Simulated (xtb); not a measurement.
**CAlCl$_{2}$NO: frequency calculation**

System: CAlCl$_{2}$NO (AlCl2(NCO)).
Method: GFN2-xTB (xtb 6.7.1).

The geometry was optimised with GFN2-xTB.

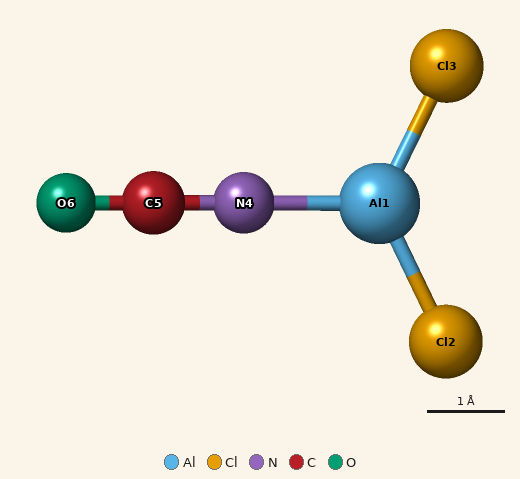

Figure 1. The structure as given in the input (ball-and-stick view, seen on its broad side; atoms are numbered from 1 in the order of the input). Sticks mark near contacts. Bond lengths as drawn: Al–Cl 2.02 Å, Al–N 1.79 Å, C–N 1.19 Å and C–O 1.15 Å.

**Input file (mol.coord)**
```
$coord
      1.128374366275      1.951066634631     -0.007218753796  al
      4.926345931548      1.669818695503      0.075324483328  cl
     -0.993126667536      5.114033530246     -0.066197106146  cl
     -0.575572783039     -0.977026200954     -0.021486186037  n
     -1.699355114831     -2.934158856445      0.000359047964  c
     -2.786646835157     -4.823771597503      0.019199617426  o
$end
```

**File .CHRG**
```
0
```

**File .UHF**
```
0
```

**File xtb.inp**
```
$symmetry
   desy=0.01
$end
```

Launch command:
```bash
xtb --hess --input xtb.inp --parallel 1 -- mol.coord > out.txt
```

**What the program printed**
```
* xtb version 6.7.1
   ID    Z sym.   atoms
    1   13 al     1
    2   17 cl     2, 3
    3    7 n      4
    4    6 c      5
    5    8 o      6

           -------------------------------------------------
          |                Calculation Setup                |
           -------------------------------------------------

          program call               : xtb --hess --input xtb.inp --parallel 1 -- mol.coord
          coordinate file            : mol.coord
          omp threads                :                     1

           -------------------------------------------------
          |                 G F N 2 - x T B                 |
           -------------------------------------------------

      * Hamiltonian:
        H0-scaling (s, p, d)           1.850000    2.230000    2.230000
        zeta-weighting                 0.500000
      * Dispersion:
        s8                             2.700000
        a1                             0.520000
        a2                             5.000000
        s9                             5.000000
      * Repulsion:
        kExp                           1.500000    1.000000
        rExp                           1.000000
      * Coulomb:
        alpha                          2.000000
        third order                    shell-resolved
        anisotropic                    true
        a3                             3.000000
        a5                             4.000000
        cn-shift                       1.200000
        cn-exp                         4.000000
        max-rad                        5.000000

          ...................................................
          :                      SETUP                      :
          :.................................................:
          :  # basis functions                  42          :
          :  # atomic orbitals                  39          :
          :  # shells                           15          :
          :  # electrons                        32          :
          :  max. iterations                   250          :
          :  Hamiltonian                  GFN2-xTB          :
          :  restarted?                      false          :
          :  GBSA solvation                  false          :
          :  PC potential                    false          :
          :  electronic temp.          300.0000000     K    :
          :  accuracy                    1.0000000          :
          :  -> integral cutoff          0.2500000E+02      :
          :  -> integral neglect         0.1000000E-07      :
          :  -> SCF convergence          0.1000000E-05 Eh   :
          :  -> wf. convergence          0.1000000E-03 e    :
          :  Broyden damping             0.4000000          :
          :  net charge                          0          :
          :  unpaired electrons                  0          :
          ...................................................

 iter      E             dE          RMSdq      gap      omega  full diag
   1    -19.6137131 -0.196137E+02  0.221E+01    4.34       0.0  T
   2    -19.6498072 -0.360941E-01  0.110E+01    4.74       1.0  T
   3    -19.6496426  0.164594E-03  0.366E+00    4.15       1.0  T
   4    -19.6627344 -0.130918E-01  0.746E-01    4.52       1.0  T
   5    -19.6629832 -0.248755E-03  0.576E-01    4.57       1.0  T
   6    -19.6630725 -0.893734E-04  0.168E-01    4.55       1.0  T
   7    -19.6631026 -0.300662E-04  0.974E-02    4.56       1.0  T
   8    -19.6631030 -0.371703E-06  0.505E-02    4.57       1.0  T
   9    -19.6631099 -0.691836E-05  0.310E-02    4.57       1.3  T
  10    -19.6631103 -0.413862E-06  0.306E-02    4.57       1.3  T
  11    -19.6631107 -0.346474E-06  0.552E-03    4.57       7.4  T
  12    -19.6631108 -0.124332E-06  0.316E-03    4.57      12.9  T
  13    -19.6631108 -0.793235E-08  0.663E-04    4.57      61.6  T
  14    -19.6631108 -0.158374E-08  0.322E-04    4.57     126.9  T

   *** convergence criteria satisfied after 14 iterations ***

         #    Occupation            Energy/Eh            Energy/eV
      -------------------------------------------------------------
         1        2.0000           -1.0672107             -29.0403
       ...           ...                  ...                  ...
        10        2.0000           -0.4733222             -12.8798
        11        2.0000           -0.4722422             -12.8504
        12        2.0000           -0.4713459             -12.8260
        13        2.0000           -0.4650247             -12.6540
        14        2.0000           -0.4601598             -12.5216
        15        2.0000           -0.4553186             -12.3899
        16        2.0000           -0.4463738             -12.1464 (HOMO)
        17                         -0.2785046              -7.5785 (LUMO)
        18                         -0.2193885              -5.9699
        19                         -0.2024882              -5.5100
        20                         -0.1514059              -4.1200
        21                         -0.0922071              -2.5091
       ...                                ...                  ...
        39                          1.3397686              36.4570
      -------------------------------------------------------------
                  HL-Gap            0.1678692 Eh            4.5680 eV
             Fermi-level           -0.3624392 Eh           -9.8625 eV

 SCC (total)                   0 d,  0 h,  0 min,  0.008 sec
 SCC setup                      ...        0 min,  0.000 sec (  1.050%)
 Dispersion                     ...        0 min,  0.000 sec (  0.351%)
 classical contributions        ...        0 min,  0.000 sec (  0.127%)
 integral evaluation            ...        0 min,  0.001 sec ( 15.920%)
 iterations                     ...        0 min,  0.004 sec ( 55.040%)
 molecular gradient             ...        0 min,  0.002 sec ( 26.244%)
 printout                       ...        0 min,  0.000 sec (  1.179%)

         :::::::::::::::::::::::::::::::::::::::::::::::::::::
         ::                     SUMMARY                     ::
         :::::::::::::::::::::::::::::::::::::::::::::::::::::
         :: total energy             -19.494100025921 Eh    ::
         :: gradient norm              0.000163756747 Eh/a0 ::
         :: HOMO-LUMO gap              4.567952173100 eV    ::
         ::.................................................::
         :: SCC energy               -19.663106334541 Eh    ::
         :: -> isotropic ES            0.063327712116 Eh    ::
         :: -> anisotropic ES          0.005470427102 Eh    ::
         :: -> anisotropic XC         -0.000326606381 Eh    ::
         :: -> dispersion             -0.004716764183 Eh    ::
         :: repulsion energy           0.169006308620 Eh    ::
         :: add. restraining           0.000000000000 Eh    ::
         :: total charge              -0.000000000000 e     ::
         :::::::::::::::::::::::::::::::::::::::::::::::::::::

           -------------------------------------------------
          |                Numerical Hessian                |
           -------------------------------------------------
step length          :   0.00500
SCC accuracy         :   0.30000
Hessian scale factor :   1.00000
frozen atoms in %    :   0.00000    0
RMS gradient         :   0.00016
estimated CPU  time      0.00 min

writing file <hessian>.

 projected vibrational frequencies (cm⁻¹)
eigval :       -0.00    -0.00    -0.00    -0.00     0.00     0.00
eigval :       41.88    78.10   109.68   168.97   237.10   384.67
eigval :      512.45   524.69   606.34   667.52  1482.75  2487.80
           -------------------------------------------------
          |                Property Printout                |
           -------------------------------------------------

    * Orbital Energies and Occupations

         #    Occupation            Energy/Eh            Energy/eV
      -------------------------------------------------------------
         1        2.0000           -1.0672109             -29.0403
       ...           ...                  ...                  ...
         4        2.0000           -0.6827294             -18.5780
         5        2.0000           -0.5962736             -16.2254
         6        2.0000           -0.5884738             -16.0132
         7        2.0000           -0.5883265             -16.0092
         8        2.0000           -0.5566558             -15.1474
         9        2.0000           -0.4851045             -13.2004
        10        2.0000           -0.4733224             -12.8798
        11        2.0000           -0.4722426             -12.8504
        12        2.0000           -0.4713460             -12.8260
        13        2.0000           -0.4650250             -12.6540
        14        2.0000           -0.4601601             -12.5216
        15        2.0000           -0.4553182             -12.3898
        16        2.0000           -0.4463734             -12.1464 (HOMO)
        17                         -0.2785062              -7.5785 (LUMO)
        18                         -0.2193887              -5.9699
        19                         -0.2024878              -5.5100
        20                         -0.1514077              -4.1200
        21                         -0.0922094              -2.5091
        22                         -0.0460072              -1.2519
        23                         -0.0378752              -1.0306
        24                         -0.0339772              -0.9246
        25                         -0.0063535              -0.1729
        26                         -0.0041983              -0.1142
        27                         -0.0008336              -0.0227
       ...                                ...                  ...
        39                          1.3397689              36.4570
      -------------------------------------------------------------
                  HL-Gap            0.1678672 Eh            4.5679 eV
             Fermi-level           -0.3624398 Eh           -9.8625 eV

     #   Z          covCN         q      C6AA      α(0)
     1  13 al       2.340     0.366   104.873    21.717
     2  17 cl       0.769    -0.090   101.796    15.434
     3  17 cl       0.769    -0.090   101.793    15.433
     4   7 n        1.694    -0.264    27.566     7.760
     5   6 c        1.784     0.339    23.688     7.867
     6   8 o        0.856    -0.261    19.085     5.857

 Mol. C6AA /au·bohr⁶  :       1967.769573
 Mol. C8AA /au·bohr⁸  :      88065.834282
 Mol. α(0) /au        :         74.068680

Wiberg/Mayer (AO) data.
largest (>0.10) Wiberg bond orders for each atom

 ---------------------------------------------------------------------------
     #   Z sym  total        # sym  WBO       # sym  WBO       # sym  WBO
 ---------------------------------------------------------------------------
     1  13 al   3.972 --     3 cl   1.392     2 cl   1.392     4 n    1.054
     2  17 cl   1.534 --     1 al   1.392
     3  17 cl   1.534 --     1 al   1.392
     4   7 n    3.451 --     5 c    1.948     1 al   1.054     6 o    0.346
     5   6 c    3.944 --     4 n    1.948     6 o    1.921
     6   8 o    2.342 --     5 c    1.921     4 n    0.346
 ---------------------------------------------------------------------------

Topologies differ in total number of bonds
Writing topology from bond orders to xtbtopo.mol

molecular dipole:
                 x           y           z       tot (Debye)
 q only:        0.360       0.622      -0.003
   full:        0.388       0.670      -0.002       1.968
molecular quadrupole (traceless):
                xx          xy          yy          xz          yz          zz
 q only:       -0.640      -2.160      -3.142      -0.048       0.048       3.782
  q+dip:        0.403      -2.847      -2.880       0.005       0.026       2.477
   full:       -1.213      -3.604      -5.377      -0.095       0.073       6.590

           -------------------------------------------------
          |               Frequency Printout                |
Molecule has no symmetry elements
It seems to be the C1 point group
           -------------------------------------------------
 projected vibrational frequencies (cm⁻¹)
eigval :       -0.00    -0.00    -0.00    -0.00     0.00     0.00
eigval :       41.88    78.10   109.68   168.97   237.10   384.67
eigval :      512.45   524.69   606.34   667.52  1482.75  2487.80
 reduced masses (amu)
   1: 15.69   2: 32.27   3: 33.26   4: 35.20   5: 28.10   6: 19.94   7: 23.80   8: 17.68
   9: 29.80  10: 20.36  11: 25.60  12: 29.52  13: 12.87  14: 12.86  15: 25.34  16: 29.61
  17: 14.94  18: 12.86
 IR intensities (km·mol⁻¹)
   1:  0.28   2:  0.03   3:  0.06   4:  0.00   5:  0.01   6:  0.16   7:  0.33   8:  0.09
   9:  6.82  10: 28.22  11: 12.02  12:  2.33  13: 41.35  14: 45.97  15:151.71  16:120.98
  17: 16.28  18:******
 Raman intensities (Ä⁴*amu⁻¹)
   1:  0.00   2:  0.00   3:  0.00   4:  0.00   5:  0.00   6:  0.00   7:  0.00   8:  0.00
   9:  0.00  10:  0.00  11:  0.00  12:  0.00  13:  0.00  14:  0.00  15:  0.00  16:  0.00
  17:  0.00  18:  0.00
 output can be read by thermo (or use thermo option).
 writing <g98.out> molden fake output.
 recommended (thermochemical) frequency scaling factor: 1.0
           -------------------------------------------------
          |             Thermodynamic Functions             |
           -------------------------------------------------

c1  symmetry found (for desy threshold:  0.10E-01) used in thermo

          ...................................................
          :                      SETUP                      :
          :.................................................:
          :  # frequencies                          12      :
          :  # imaginary freq.                       0      :
          :  linear?                             false      :
          :  only rotor calc.                    false      :
          :  symmetry                               c1      :
          :  rotational number                       1      :
          :  scaling factor                  1.0000000      :
          :  rotor cutoff                   50.0000000 cm⁻¹ :
          :  imag. cutoff                  -20.0000000 cm⁻¹ :
          :.................................................:

    mode    ω/cm⁻¹     T·S(HO)/kcal·mol⁻¹    T·S(FR)/kcal·mol⁻¹   T·S(vib)
   ------------------------------------------------------------------------
       1     41.88    -1.54085 ( 32.99%)    -1.10878 ( 67.01%)    -1.25131
       2     78.10    -1.17410 ( 85.62%)    -0.92428 ( 14.38%)    -1.13817
       3    109.68    -0.97632 ( 95.86%)    -0.82374 (  4.14%)    -0.97000
       4    168.97    -0.72954 ( 99.24%)    -0.69575 (  0.76%)    -0.72928
       5    237.10    -0.54398 ( 99.80%)    -0.59542 (  0.20%)    -0.54409
   ------------------------------------------------------------------------

   temp. (K)  partition function   enthalpy   heat capacity  entropy
                                   cal/mol     cal/K/mol   cal/K/mol   J/K/mol
 298.15  VIB   173.                 2821.264     14.615     18.586
         ROT  0.648E+06              888.752      2.981     29.575
         INT  0.112E+09             3710.016     17.596     48.161
         TR   0.160E+28             1481.254      4.968     40.700
         TOT                        5191.2698    22.5642    88.8612   371.7951

       T/K    H(0)-H(T)+PV         H(T)/Eh          T*S/Eh         G(T)/Eh
   ------------------------------------------------------------------------
    298.15    0.827282E-02    0.249079E-01    0.422208E-01   -0.173129E-01
   ------------------------------------------------------------------------

         :::::::::::::::::::::::::::::::::::::::::::::::::::::
         ::                  THERMODYNAMIC                  ::
         :::::::::::::::::::::::::::::::::::::::::::::::::::::
         :: total free energy         -19.511412910927 Eh   ::
         ::.................................................::
         :: total energy              -19.494100026167 Eh   ::
         :: zero point energy           0.016635111086 Eh   ::
         :: G(RRHO) w/o ZPVE           -0.033947995845 Eh   ::
         :: G(RRHO) contrib.           -0.017312884759 Eh   ::
         :::::::::::::::::::::::::::::::::::::::::::::::::::::

           -------------------------------------------------
          | TOTAL ENERGY              -19.494100026167 Eh   |
          | TOTAL ENTHALPY            -19.469192099992 Eh   |
          | TOTAL FREE ENERGY         -19.511412910927 Eh   |
          | GRADIENT NORM               0.000163416794 Eh/α |
          | HOMO-LUMO GAP               4.567898552071 eV   |
           -------------------------------------------------

------------------------------------------------------------------------
------------------------------------------------------------------------
 total:
 *  cpu-time:     0 d,  0 h,  0 min,  0.236 sec
 * ratio c/w:     1.000 speedup
 SCF:
 *  cpu-time:     0 d,  0 h,  0 min,  0.008 sec
 * ratio c/w:     0.998 speedup
 analytical hessian:
 *  cpu-time:     0 d,  0 h,  0 min,  0.217 sec
 * ratio c/w:     1.000 speedup
```

**File vibspectrum**
```
$vibrational spectrum
#  mode     symmetry     wave number   IR intensity    selection rules
#                         cm**(-1)      (km*mol⁻¹)        IR
     1                      -0.00         0.00000          -
     2                      -0.00         0.00000          -
     3                      -0.00         0.00000          -
     4                      -0.00         0.00000          -
     5                       0.00         0.00000          -
     6                       0.00         0.00000          -
     7        a             41.88         0.32706         YES
     8        a             78.10         0.08980         YES
     9        a            109.68         6.81657         YES
    10        a            168.97        28.22401         YES
    11        a            237.10        12.01787         YES
    12        a            384.67         2.33491         YES
    13        a            512.45        41.35184         YES
    14        a            524.69        45.97214         YES
    15        a            606.34       151.70906         YES
    16        a            667.52       120.98183         YES
    17        a           1482.75        16.28354         YES
    18        a           2487.80      2053.58734         YES
$end
```

**Standard error**
```
normal termination of xtb
```

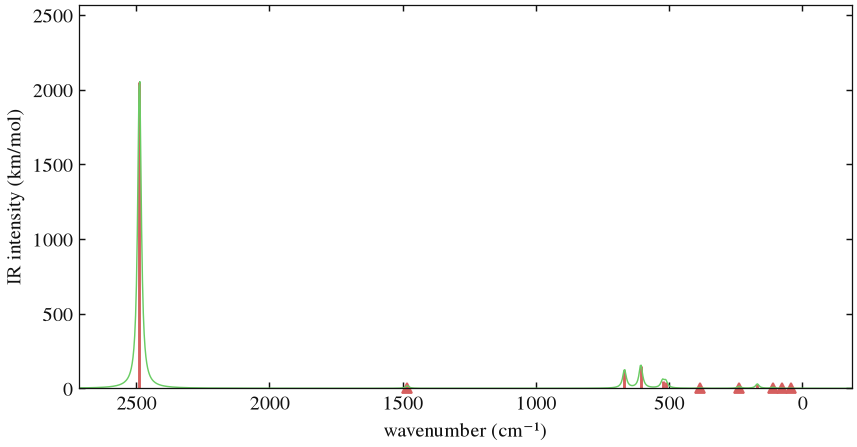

Figure 2. Harmonic infrared spectrum, unscaled: sticks (degenerate modes added up, dark ones marked on the axis) with a Lorentzian envelope of 16 cm⁻¹ full width, scaled to the tallest stick. 12 modes from 42 to 2488 cm⁻¹, none imaginary. The strongest line is at 2488 cm⁻¹ (2054 km/mol). All modes, in cm⁻¹ (km/mol): 42 (0.3), 78 (0.1), 110 (6.8), 169 (28), 237 (12.0), 385 (2.3), 512 (41), 525 (46), 606 (152), 668 (121), 1483 (16.3), 2488 (2054).

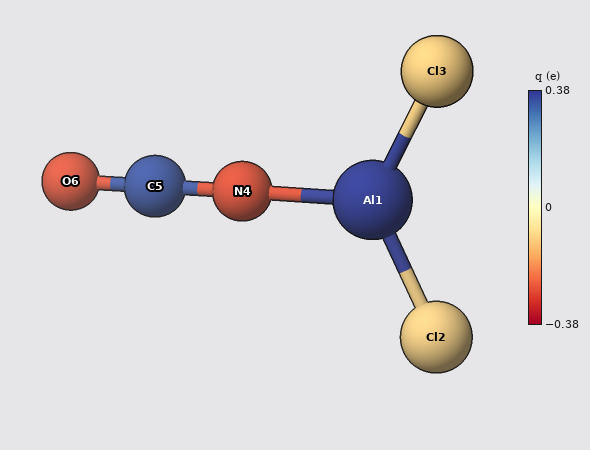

Figure 3. Mulliken charges, as the colour of each atom (ball-and-stick view, seen at a tilt; atoms are numbered from 1 in the order of the input). By element: Al +0.37, Cl −0.09, N −0.26, C +0.34 and O −0.26 e.

**Results in brief**

| quantity | value |
| --- | --- |
| outcome | converged |
| electrons treated | 32 |
| total energy | −19.494100 hartree |
| dispersion energy | −0.004717 hartree |
| basis functions | 42 |
| HOMO | −12.15 eV |
| LUMO | −7.58 eV |
| zero-point energy | 0.016635 hartree |
| dipole moment | 1.97 D |
| wavenumbers, lowest and highest | 42 and 2488 cm⁻¹ |
| hardware | 1 thread of Intel Xeon @ 2.70GHz, 189 GiB of memory available, shared host |
| peak memory | 0.072 GiB |

Settings chosen away from the usual ones: method = gfn2-xtb; task = frequencies; x = {"symmetry_threshold": 0.01}; geo = {"prev": "A"}.
